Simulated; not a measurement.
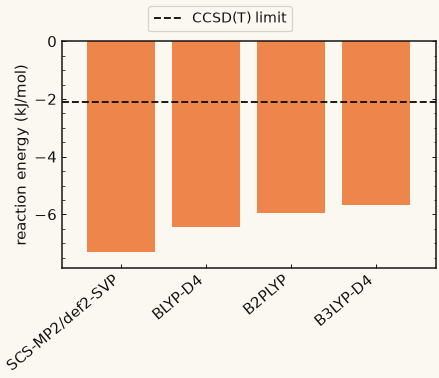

Electronic reaction energy of CH₄BrClSi (C[SiH](Cl)Br) + HCl (Cl) → CH₄Cl₂Si (C[SiH](Cl)Cl) + HBr (Br) (SMILES in brackets) at several levels (functionals in def2-TZVPP unless a basis is named), isolated molecules at PBE0-D4 triple-zeta geometries, minima by their frequencies, no zero-point or thermal terms. The line is frozen-core CCSD(T) at the basis limit (MP2 extrapolated from triple and quadruple zeta, plus CCSD(T) less MP2 in a smaller set). B2PLYP holds a correlation term that converges slowly with the basis, so part of the distance to the limit is basis error. No dispersion term is added to B2PLYP. The distance of SCS-MP2/def2-SVP to the limit includes basis error.

### What range do the values span, the line included?

From −7.3 kJ/mol (SCS-MP2/def2-SVP) to −2.1 kJ/mol (CCSD(T) limit).

### Give the values.

```csv
level,kJ/mol,less CCSD(T) limit
SCS-MP2/def2-SVP,−7.3,−5.2
BLYP-D4,−6.4,−4.3
B2PLYP,−6.0,−3.8
B3LYP-D4,−5.7,−3.6
CCSD(T) limit,−2.1,0.0
```

Note: no scalar relativity up to krypton; outer-core shells are correlated without core-valence functions, which makes the correlated values less sure.
